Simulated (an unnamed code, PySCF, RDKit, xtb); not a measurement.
# Which structure has the formula BH2OF?

Only the formula BH2OF is given. Aim: find the structure of lowest free energy at 298.15 K, then its properties.

The funnel: GFN2-xTB relaxations, single points with a density functional, relaxations at B3LYP-D3(BJ)/def2-SVP, harmonic vibrations, and a last energy at a higher level. All values are calculated.

4 further runs of the same task are left out: 4 set aside as unsound or not needed.

### 1 Drawing up candidates

A program enumerates the bonding patterns with one Lewis structure each (two rings at most, one unusual centre or charged pair), with their diastereomers. O–O, O–halogen and N–halogen bonds and N–N–N chains are not drawn. That gives 1 candidate.

| label | SMILES | spin |
| --- | --- | --- |
| c938 | OBF | singlet |

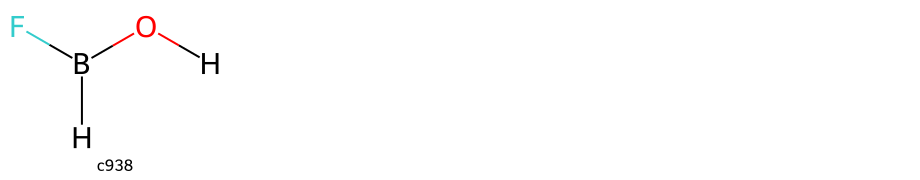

Structural formulas of the candidates.

Candidates are built by distance geometry, with a force field where one applies, in up to four conformers (letters a to d). 6 starts with atoms placed at random are added, to find patterns that the rules miss.

### 2 Cheap relaxation of all starts

All 7 starts are relaxed the same way. One of them, c938a (enumerated, embedded by distance geometry and UFF), in full:

start.xyz

```xyz
5
c938a
B     -1.024848     1.049995     1.676159
F     -0.881576    -0.321894     2.068085
O     -0.490588     2.110680     2.512034
H      0.457947     2.306524     2.108221
H     -1.731746     1.349122     0.705035
```

Command:

```sh
$ xtb start.xyz --gfn 2 --opt
```

Output (excerpt; [...] marks lines left out):

```text
* xtb version 6.7.1
[...]
          :  # basis functions                  14          :
[...]
          :  # electrons                        18          :
[...]
          :  Hamiltonian                  GFN2-xTB          :
[...]
          :  net charge                          0          :
          :  unpaired electrons                  0          :
[...]
   *** convergence criteria satisfied after 11 iterations ***
[...]
   *** GEOMETRY OPTIMIZATION CONVERGED AFTER 15 ITERATIONS ***
[...]
   *** convergence criteria satisfied after 3 iterations ***
[...]
         ::                     SUMMARY                     ::
         :::::::::::::::::::::::::::::::::::::::::::::::::::::
         :: total energy             -11.148076894182 Eh    ::
         :: gradient norm              0.000542060704 Eh/a0 ::
         :: HOMO-LUMO gap              7.086803672178 eV    ::
         ::.................................................::
         :: SCC energy               -11.208954689823 Eh    ::
         :: -> isotropic ES            0.060580202387 Eh    ::
         :: -> anisotropic ES          0.001213540003 Eh    ::
         :: -> anisotropic XC         -0.003084327517 Eh    ::
         :: -> dispersion             -0.001070771223 Eh    ::
         :: repulsion energy           0.060877795641 Eh    ::
         :: add. restraining           0.000000000000 Eh    ::
         :: total charge               0.000000000000 e     ::
         :::::::::::::::::::::::::::::::::::::::::::::::::::::
[...]
         9        2.0000           -0.4605202             -12.5314 (HOMO)
        10                         -0.2000850              -5.4446 (LUMO)
[...]
          | TOTAL ENERGY              -11.148076894182 Eh   |
          | GRADIENT NORM               0.000542060704 Eh/α |
          | HOMO-LUMO GAP               7.086803672178 eV   |
           -------------------------------------------------
[...]
```

### 3 What the search left

7 of the 7 relaxations converged; 2 ended on a minimum already found. 5 distinct structures remain:

| label | start | SMILES after | spin | energy (kcal/mol) | note |
| --- | --- | --- | --- | --- | --- |
| c938a | drawn and random | OBF | singlet | 0.0 |  |
| c600 | random | O=BF.[H][H] | singlet | 25.8 | fell apart |
| c894 | random | B=O.F | singlet | 33.5 | fell apart |
| c515 | random | BOF | singlet | 97.7 |  |
| c521 | random | [B][F].[OH2] ‡ | singlet | 110.1 | fell apart |

‡ marks the bonded skeleton alone, with all bonds drawn single: no Lewis structure was assigned that passes a check against the bond lengths.

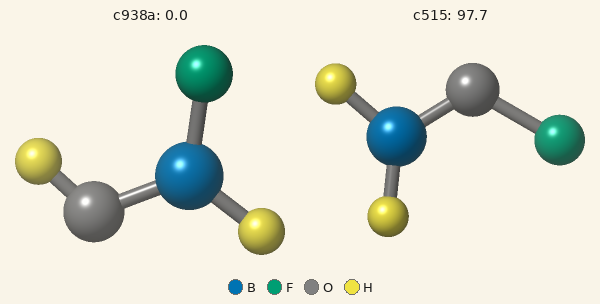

The 2 lowest minima that did not fall apart, with their GFN2-xTB energies in kcal/mol.

### 4 Second filter: single points

A choice of the minima (the low ones first, few conformers of a pattern, up to a cap) and the lowest that fell apart get a single point at r2SCAN-D4/def2-SVP on the tight-binding geometry, and one at HF/STO-3G for comparison. The lowest singlets are also tried as triplets at the same geometry (label ending in t). The first, c938a:

input.yaml

```yaml
crystal:
  periodic: [false, false, false]
  atoms:
    - {symbol: B, position_ang: [-1.039069, 1.133194, 1.587947]}
    - {symbol: F, position_ang: [-0.715821, -0.081323, 2.037651]}
    - {symbol: O, position_ang: [-0.352208, 2.184381, 1.994262]}
    - {symbol: H, position_ang: [0.364673, 2.017187, 2.609624]}
    - {symbol: H, position_ang: [-1.928387, 1.240987, 0.840050]}
basis:
  gaussian: {orbitals: def2-SVP}
hamiltonian: {xc: r2scan, dispersion: d4}
scf: {lower_state_search: "off"}
```

Command:

```sh
$ dft run input.yaml --threads 1 --pin off --max-ram 2610MiB --events-out events.jsonl --progress --plain --runs-dir runs
```

Output (excerpt; [...] marks lines left out):

```text
Warning: RAYON_NUM_THREADS=1 ignored (pool sized by the plan → 1); use --threads N
Functional definition: r2SCAN
  name "r2SCAN"
[...]
561 factors; their error is unknown
[...]
mean field -5468.71568694 eV, -200.9715946664 hartree, gradient 2.7e-6 eV, S^2 0.000000; 0 other end points of the search recorded, 0 dependent functions left out
reference -5468.71569409 eV, -200.9715949291 hartree; 12, 12 occupied and 40, 40 virtual orbitals, 561 factors
Total energy: -5468.72511237 eV, -200.9719410447 hartree
Checks for a lower state left out: stability, starts, cluster_reference, orbital_swaps, neighbouring_geometries, increment
```

Wall time 1.8 s (1 thread of Intel Xeon at 2.50GHz (Skylake/Cascade Lake), shared host).

Relative energies in kcal/mol, each column from its lowest structure that stays in one piece:

| label | SMILES | spin | GFN2-xTB | HF/STO-3G | r2SCAN-D4/def2-SVP |
| --- | --- | --- | --- | --- | --- |
| c938a | OBF | singlet | 0.0 | 0.0 | 0.0 |
| c600 | O=BF.[H][H] | singlet | 25.8 | 44.1 | 33.9 |
| c515 | BOF | singlet | 97.7 | 89.9 | 133.6 |
| c938at | OBF | triplet | – | – | 185.8 |
| c515t | BOF | triplet | – | – | 228.5 |

### 5 Relaxing the best candidates

3 candidates are relaxed at B3LYP-D3(BJ)/def2-SVP (chosen among the lowest in one piece, with other spins of them); 1 did not finish. The first, c938a:

mol.xyz

```xyz
5

B     -1.039069     1.133194     1.587947
F     -0.715821    -0.081323     2.037651
O     -0.352208     2.184381     1.994262
H      0.364673     2.017187     2.609624
H     -1.928387     1.240987     0.840050
```

run.py

```python
from pyscf import gto, dft
from pyscf.geomopt.geometric_solver import kernel as optimise

system = gto.M(
    atom='mol.xyz',
    max_memory=1860,
    basis='def2-svp',
    spin=0,
    verbose=3,
)

mf = dft.RKS(system)
mf.xc = 'b3lyp'
mf = mf.density_fit(auxbasis='def2-universal-jkfit')
mf.disp = 'd3bj'
mf.grids.level = 4
mf.conv_tol = 1e-10
mf.max_cycle = 100
converged, mol_eq = optimise(mf, maxsteps=100, convergence_set='GAU_TIGHT')
print('converged:', converged)
print(mol_eq.tostring())

mf.reset(mol_eq)
system = mol_eq
mf.kernel()
if not mf.converged:
    mf = mf.newton().run(mf.mo_coeff, mf.mo_occ)
energy = mf.e_tot
print(f'total energy: {energy:.8f} hartree')
```

Command:

```sh
$ OMP_NUM_THREADS=1 python run.py
```

Output:

```text
#|     Arguments passed to driver run_optimizer():      |#
convergence_set           GAU_TIGHT
maxiter                   100
----------------------------------------------------------
Custom engine selected.
Bonds will be generated from interatomic distances less than 1.20 times sum of covalent radii
15 internal coordinates being used (instead of 15 Cartesians)
Internal coordinate system (atoms numbered from 1):
Distance 1-2
Distance 1-3
Distance 1-5
Distance 3-4
Angle 2-1-5
Angle 3-1-5
Angle 1-3-4
Out-of-Plane 1-2-3-5
Dihedral 2-1-3-4
Dihedral 5-1-3-4
Translation-X 1-5
Translation-Y 1-5
Translation-Z 1-5
Rotation-A 1-5
Rotation-B 1-5
Rotation-C 1-5
> ===== Optimization Info: ====
> Job type: Energy minimization
> Maximum number of optimization cycles: 100
> Initial / maximum trust radius (Angstrom): 0.100 / 0.300
> Convergence Criteria:
> Will converge when all 5 criteria are reached:
>  |Delta-E| < 1.00e-06
>  RMS-Grad  < 1.00e-05
>  Max-Grad  < 1.50e-05
>  RMS-Disp  < 4.00e-05
>  Max-Disp  < 6.00e-05
> === End Optimization Info ===

Geometry optimization cycle 1
Cartesian coordinates (Angstrom)
 Atom        New coordinates             dX        dY        dZ
   B  -1.039069   1.133194   1.587947    0.000000  0.000000  0.000000
   F  -0.715821  -0.081323   2.037651    0.000000  0.000000  0.000000
   O  -0.352208   2.184381   1.994262    0.000000  0.000000  0.000000
   H   0.364673   2.017187   2.609624   -0.000000  0.000000  0.000000
   H  -1.928387   1.240987   0.840050    0.000000  0.000000  0.000000

WARN: Mole.unit (angstrom) is changed to Bohr

converged SCF energy = -201.079631732723
--------------- DFRKS_Scanner gradients ---------------
         x                y                z
0 B    -0.0039010262     0.0197962823    -0.0062296646
1 F    -0.0002512088     0.0037714119    -0.0007713655
2 O    -0.0040746956    -0.0240620524     0.0002887066
3 H    -0.0050091712     0.0038311033    -0.0046972866
4 H     0.0132348775    -0.0033198705     0.0114034693
----------------------------------------------
cycle 1: E = -201.079631733  dE = -201.08  norm(grad) = 0.0378751
Step    0 : Gradient = 1.694e-02/2.441e-02 (rms/max) Energy = -201.0796317327
Hessian Eigenvalues: 2.30000e-02 3.11693e-02 5.00000e-02 ... 5.55921e-01 5.83790e-01 6.19820e-01

Geometry optimization cycle 2
Cartesian coordinates (Angstrom)
 Atom        New coordinates             dX        dY        dZ
   B  -1.026262   1.119905   1.600794    0.012807 -0.013289  0.012847
   F  -0.728347  -0.111456   2.031903   -0.012526 -0.030133 -0.005748
   O  -0.349110   2.205908   1.993631    0.003098  0.021527 -0.000631
   H   0.372305   2.033593   2.613323    0.007632  0.016406  0.003699
   H  -1.939333   1.245583   0.830207   -0.010946  0.004596 -0.009843
converged SCF energy = -201.080630843738
--------------- DFRKS_Scanner gradients ---------------
         x                y                z
0 B     0.0062105810     0.0066518427     0.0041609247
1 F    -0.0029153227    -0.0054472245    -0.0015998816
2 O    -0.0025149654    -0.0014861127    -0.0018624497
3 H    -0.0011055742     0.0012059555    -0.0010911408
4 H     0.0003327058    -0.0009110513     0.0003919615
----------------------------------------------
cycle 2: E = -201.080630844  dE = -0.000999111  norm(grad) = 0.0125629
Step    1 : Displace = 2.305e-02/3.302e-02 (rms/max) Trust = 1.000e-01 (=) Grad = 5.618e-03/1.001e-02 (rms/max) E (change) = -201.0806308437 (-9.991e-04) Quality = 0.810
Hessian Eigenvalues: 2.30000e-02 3.11696e-02 4.99996e-02 ... 5.37321e-01 5.75925e-01 6.32156e-01

Geometry optimization cycle 3
Cartesian coordinates (Angstrom)
 Atom        New coordinates             dX        dY        dZ
   B  -1.046660   1.128507   1.582576   -0.020398  0.008602 -0.018219
   F  -0.677681  -0.062084   2.066337    0.050666  0.049372  0.034434
   O  -0.341879   2.202839   2.000112    0.007232 -0.003069  0.006480
   H   0.371776   1.980414   2.620952   -0.000529 -0.053179  0.007629
   H  -1.976607   1.242771   0.800082   -0.037273 -0.002813 -0.030125
converged SCF energy = -201.080180525835
--------------- DFRKS_Scanner gradients ---------------
         x                y                z
0 B    -0.0049667333    -0.0030514720    -0.0036407058
1 F     0.0054319702     0.0030691276     0.0040314186
2 O     0.0037390782    -0.0014905046     0.0033093145
3 H     0.0033588077     0.0003503291     0.0027086628
4 H    -0.0075812411     0.0011322128    -0.0064055047
----------------------------------------------
cycle 3: E = -201.080180526  dE = 0.000450318  norm(grad) = 0.015751
Step    2 : Displace = 4.961e-02/7.866e-02 (rms/max) Trust = 1.414e-01 (+) Grad = 7.044e-03/9.989e-03 (rms/max) E (change) = -201.0801805258 (+4.503e-04) Quality = -0.656
Hessian Eigenvalues: 2.30000e-02 3.11694e-02 4.99994e-02 ... 5.42168e-01 5.75653e-01 6.82146e-01

Geometry optimization cycle 4
Cartesian coordinates (Angstrom)
 Atom        New coordinates             dX        dY        dZ
   B  -1.035616   1.123976   1.592293    0.011044 -0.004531  0.009717
   F  -0.702348  -0.086108   2.049580   -0.024667 -0.024024 -0.016758
   O  -0.347558   2.207186   1.994760   -0.005679  0.004347 -0.005352
   H   0.367910   2.002001   2.614496   -0.003865  0.021587 -0.006455
   H  -1.953279   1.245372   0.818861    0.023328  0.002602  0.018778
converged SCF energy = -201.080930880125
--------------- DFRKS_Scanner gradients ---------------
         x                y                z
0 B     0.0004967602     0.0004701248     0.0003203299
1 F     0.0006996862    -0.0007321312     0.0006942452
2 O     0.0004796369    -0.0002382590     0.0004385832
3 H     0.0002464815     0.0002280663     0.0001668198
4 H    -0.0019246671     0.0002872670    -0.0016216581
----------------------------------------------
cycle 4: E = -201.08093088  dE = -0.000750354  norm(grad) = 0.003019
Step    3 : Displace = 2.533e-02/3.825e-02 (rms/max) Trust = 2.481e-02 (-) Grad = 1.350e-03/2.533e-03 (rms/max) E (change) = -201.0809308801 (-7.504e-04) Quality = 0.996
Hessian Eigenvalues: 2.30000e-02 3.11694e-02 4.99994e-02 ... 5.40990e-01 5.72311e-01 7.04008e-01

Geometry optimization cycle 5
Cartesian coordinates (Angstrom)
 Atom        New coordinates             dX        dY        dZ
   B  -1.035068   1.123696   1.592925    0.000548 -0.000280  0.000633
   F  -0.704796  -0.086946   2.047643   -0.002448 -0.000839 -0.001937
   O  -0.348723   2.207630   1.993691   -0.001165  0.000444 -0.001070
   H   0.366593   2.002534   2.613309   -0.001317  0.000533 -0.001188
   H  -1.948854   1.244685   0.822536    0.004425 -0.000688  0.003675
converged SCF energy = -201.08094873008
--------------- DFRKS_Scanner gradients ---------------
         x                y                z
0 B     0.0001489820     0.0004872680     0.0000836794
1 F     0.0000356262    -0.0001954835     0.0000481487
2 O    -0.0000736937    -0.0003502162    -0.0000183836
3 H    -0.0000341553     0.0000880008    -0.0000412912
4 H    -0.0000773753    -0.0000142655    -0.0000737425
----------------------------------------------
cycle 5: E = -201.08094873  dE = -1.785e-05  norm(grad) = 0.000677564
Step    4 : Displace = 3.184e-03/5.738e-03 (rms/max) Trust = 3.508e-02 (+) Grad = 3.030e-04/5.164e-04 (rms/max) E (change) = -201.0809487301 (-1.785e-05) Quality = 1.032
Hessian Eigenvalues: 2.30000e-02 3.11821e-02 4.99747e-02 ... 5.57707e-01 5.72512e-01 7.09910e-01

Geometry optimization cycle 6
Cartesian coordinates (Angstrom)
 Atom        New coordinates             dX        dY        dZ
   B  -1.034966   1.123408   1.592750    0.000102 -0.000288 -0.000176
   F  -0.704535  -0.086798   2.047890    0.000261  0.000149  0.000247
   O  -0.348835   2.207839   1.993570   -0.000112  0.000209 -0.000121
   H   0.366333   2.001954   2.613233   -0.000260 -0.000580 -0.000076
   H  -1.948809   1.244343   0.822750    0.000045 -0.000342  0.000214
converged SCF energy = -201.080949027692
--------------- DFRKS_Scanner gradients ---------------
         x                y                z
0 B     0.0000679196     0.0001393619    -0.0000274616
1 F    -0.0000079424    -0.0000580412     0.0000230024
2 O    -0.0000404075    -0.0000829206     0.0000002376
3 H    -0.0000044100     0.0000195938    -0.0000069114
4 H    -0.0000157867    -0.0000026666     0.0000096230
----------------------------------------------
cycle 6: E = -201.080949028  dE = -2.97612e-07  norm(grad) = 0.000195086
Step    5 : Displace = 3.724e-04/5.891e-04 (rms/max) Trust = 4.961e-02 (+) Grad = 8.725e-05/1.574e-04 (rms/max) E (change) = -201.0809490277 (-2.976e-07) Quality = 1.194
Hessian Eigenvalues: 2.29995e-02 3.48151e-02 4.79289e-02 ... 5.43767e-01 5.58720e-01 7.04906e-01

Geometry optimization cycle 7
Cartesian coordinates (Angstrom)
 Atom        New coordinates             dX        dY        dZ
   B  -1.035258   1.123130   1.593109   -0.000292 -0.000278  0.000359
   F  -0.704164  -0.086847   2.048031    0.000371 -0.000049  0.000141
   O  -0.348910   2.207813   1.993448   -0.000075 -0.000026 -0.000122
   H   0.366242   2.001591   2.613076   -0.000091 -0.000363 -0.000157
   H  -1.948671   1.243861   0.822648    0.000138 -0.000482 -0.000102
converged SCF energy = -201.080949020028
--------------- DFRKS_Scanner gradients ---------------
         x                y                z
0 B    -0.0000874694    -0.0000352214     0.0000662398
1 F     0.0000143078     0.0000158135    -0.0000328875
2 O     0.0000294151     0.0000457427    -0.0000265603
3 H     0.0000060177    -0.0000126476     0.0000083372
4 H     0.0000368254     0.0000015601    -0.0000164990
----------------------------------------------
cycle 7: E = -201.08094902  dE = 7.66371e-09  norm(grad) = 0.000142741
Step    6 : Displace = 3.004e-04/4.473e-04 (rms/max) Trust = 7.016e-02 (+) Grad = 6.384e-05/1.152e-04 (rms/max) E (change) = -201.0809490200 (+7.664e-09) Quality = -0.120
Hessian Eigenvalues: 2.30012e-02 4.08272e-02 4.99994e-02 ... 5.41266e-01 5.58504e-01 7.00688e-01

Geometry optimization cycle 8
Cartesian coordinates (Angstrom)
 Atom        New coordinates             dX        dY        dZ
   B  -1.035048   1.122972   1.592894    0.000210 -0.000158 -0.000214
   F  -0.704151  -0.086953   2.048144    0.000013 -0.000107  0.000113
   O  -0.348955   2.207701   1.993450   -0.000045 -0.000113  0.000002
   H   0.366202   2.001637   2.613107   -0.000040  0.000046  0.000031
   H  -1.948780   1.243694   0.822761   -0.000110 -0.000168  0.000113
converged SCF energy = -201.080949060944
--------------- DFRKS_Scanner gradients ---------------
         x                y                z
0 B    -0.0000076475    -0.0000191291    -0.0000056231
1 F    -0.0000032039     0.0000107280    -0.0000027811
2 O     0.0000059568     0.0000216738     0.0000026897
3 H     0.0000022415    -0.0000045607     0.0000027530
4 H     0.0000018632     0.0000065837     0.0000015694
----------------------------------------------
cycle 8: E = -201.080949061  dE = -4.09158e-08  norm(grad) = 3.44132e-05
Step    7 : Displace = 1.627e-04/3.069e-04 (rms/max) Trust = 1.502e-04 (-) Grad = 1.539e-05/2.264e-05 (rms/max) E (change) = -201.0809490609 (-4.092e-08) Quality = 0.952
Hessian Eigenvalues: 2.30015e-02 3.66514e-02 4.99996e-02 ... 5.41097e-01 5.58305e-01 7.01038e-01

Geometry optimization cycle 9
Cartesian coordinates (Angstrom)
 Atom        New coordinates             dX        dY        dZ
   B  -1.035013   1.122738   1.592918    0.000035 -0.000234  0.000024
   F  -0.704031  -0.087140   2.048249    0.000120 -0.000186  0.000106
   O  -0.349024   2.207540   1.993403   -0.000069 -0.000160 -0.000047
   H   0.366167   2.001635   2.613066   -0.000034 -0.000002 -0.000041
   H  -1.948784   1.243335   0.822805   -0.000004 -0.000359  0.000044
converged SCF energy = -201.08094906156
--------------- DFRKS_Scanner gradients ---------------
         x                y                z
0 B     0.0000012436    -0.0000068772    -0.0000071582
1 F    -0.0000042093     0.0000074157    -0.0000008177
2 O     0.0000017184     0.0000092214     0.0000032975
3 H     0.0000011321    -0.0000010581     0.0000013324
4 H    -0.0000006872     0.0000065951     0.0000019875
----------------------------------------------
cycle 9: E = -201.080949062  dE = -6.15501e-10  norm(grad) = 1.80116e-05
Step    8 : Displace = 2.245e-05/3.521e-05 (rms/max) Trust = 2.124e-04 (+) Grad = 8.055e-06/1.000e-05 (rms/max) E (change) = -201.0809490616 (-6.155e-10) Quality = 0.128
Hessian Eigenvalues: 2.30015e-02 3.66514e-02 4.99996e-02 ... 5.41097e-01 5.58305e-01 7.01038e-01
Converged! =D

converged: True
B          -1.03501292        1.12273788        1.59291834
F          -0.70403095       -0.08713960        2.04824941
O          -0.34902412        2.20754033        1.99340268
H           0.36616737        2.00163459        2.61306620
H          -1.94878380        1.24333520        0.82280506
converged SCF energy = -201.08094906156
total energy: -201.08094906 hartree
```

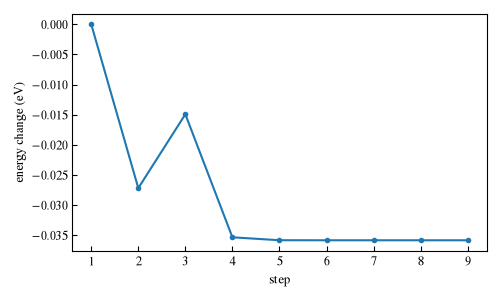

Energy along the run, all evaluated steps.

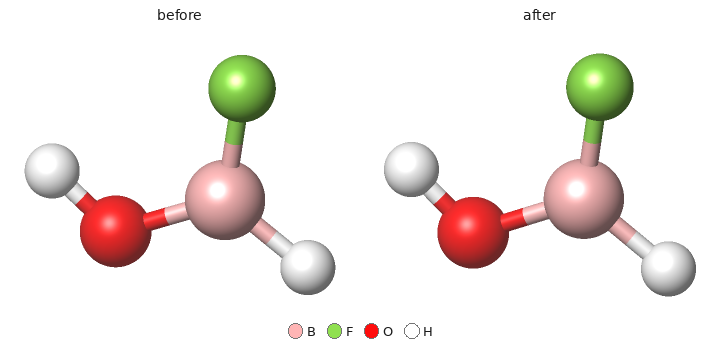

Before and after, at one scale.

After the run. Bond lengths: B1–F2 1.334 Å, B1–O3 1.345 Å, O3–H4 0.968 Å, B1–H5 1.201 Å. Angles: F2–B1–O3 120.2°, F2–B1–H5 119.9°, O3–B1–H5 119.9°, B1–O3–H4 113.3°.

### 6 Ranking at B3LYP-D3(BJ)/def2-SVP

| label | spin | r2SCAN-D4/def2-SVP (kcal/mol) | B3LYP-D3(BJ)/def2-SVP, relaxed (kcal/mol) |
| --- | --- | --- | --- |
| c938a | singlet | 0.0 | 0.0 |
| c515 | singlet | 133.6 | 132.0 |

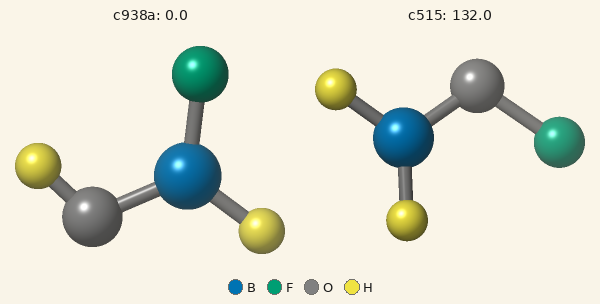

The relaxed structures, with energies at B3LYP-D3(BJ)/def2-SVP in kcal/mol.

[end of part 1 of 3]
